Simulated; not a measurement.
The calculation's input:

```
crystal:
  periodic: [false, false, false]
  atoms:
    - {symbol: O, position_ang: [3.416351, -0.909917, -1.652416]}
    - {symbol: Mo, position_ang: [1.742883, -1.173957, -1.601929]}
    - {symbol: O, position_ang: [1.411294, -2.341815, -2.784690]}
    - {symbol: O, position_ang: [1.195415, -1.757709, 0.106497]}
    - {symbol: Mo, position_ang: [0.352815, -1.914493, 1.786905]}
    - {symbol: O, position_ang: [1.490101, -1.940781, 3.043614]}
    - {symbol: O, position_ang: [-0.516250, -3.365122, 1.904294]}
    - {symbol: O, position_ang: [-0.789941, -0.420628, 1.931154]}
    - {symbol: Mo, position_ang: [-1.743136, 1.173777, 1.601783]}
    - {symbol: O, position_ang: [-3.416592, 0.909621, 1.652135]}
    - {symbol: O, position_ang: [-1.411721, 2.341642, 2.784583]}
    - {symbol: O, position_ang: [-1.195584, 1.757587, -0.106591]}
    - {symbol: Mo, position_ang: [-0.352626, 1.914621, -1.786797]}
    - {symbol: O, position_ang: [-1.489643, 1.941628, -3.043737]}
    - {symbol: O, position_ang: [0.516885, 3.365040, -1.903552]}
    - {symbol: O, position_ang: [0.789769, 0.420502, -1.931253]}
basis:
  gaussian: {orbitals: def2-TZVP, fitting: {mean_field: def2-universal-jkfit}, initial_orbitals: start.molden}
total_charge: 1
magnetization: {spin_polarized: true, initial_magnetization: 1}
hamiltonian: {xc: pbe0, dispersion: d4}
scf: {omitted_lower_state_checks: [starts]}
output: {orbitals: {seedname: orbitals}}
```

Command:

```sh
dft run in.yaml --threads 2 --pin off --events-out ev --progress --plain --max-ram 31744MiB --backend cuda --devices 0, --max-vram 18GiB
```

Geometry: PBE-D4/def2-SVP; core potentials replace the inner electrons of Mo.

These are results of an electronic-structure code, UKS PBE0-D4/def2-TZVP, not measurements.

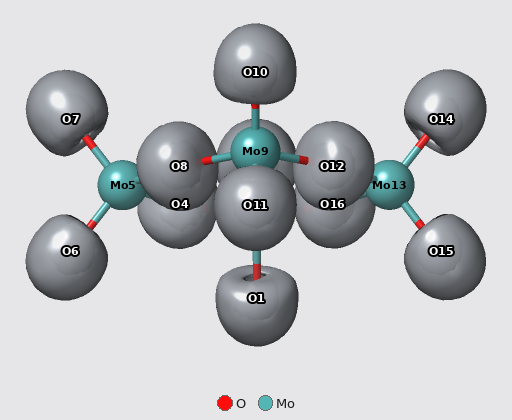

Mo4O12 ((MoO3)4) (charge +1, doublet). Isosurface of the electron localisation function at 0.75 (grey), seen from one side. Only the valence region is drawn (cores and ρ < 0.01 e/Å³ removed).

Where are the electrons localised?

Answer. The surface consists of twelve regions wrapped around O (the valence shell of each).

Values along some short contacts:
Mo–O (1.69 Å): the ELF peaks at about 0.80 in the valence shell of O, 0.5 Å from its nucleus, and drops to about 0.40 between the two atoms. Mo–O (1.89 Å): the ELF peaks at about 0.80 in the valence shell of O, 0.5 Å from its nucleus, and drops to about 0.25 between the two atoms.

Run time: the PBE0-D4/def2-TZVP single point behind this (16 atoms in its input) took 13 s of wall time on one NVIDIA H100 GPU, with 2 threads of AMD EPYC 7R13. The host and GPU were shared, and the program was a development build.
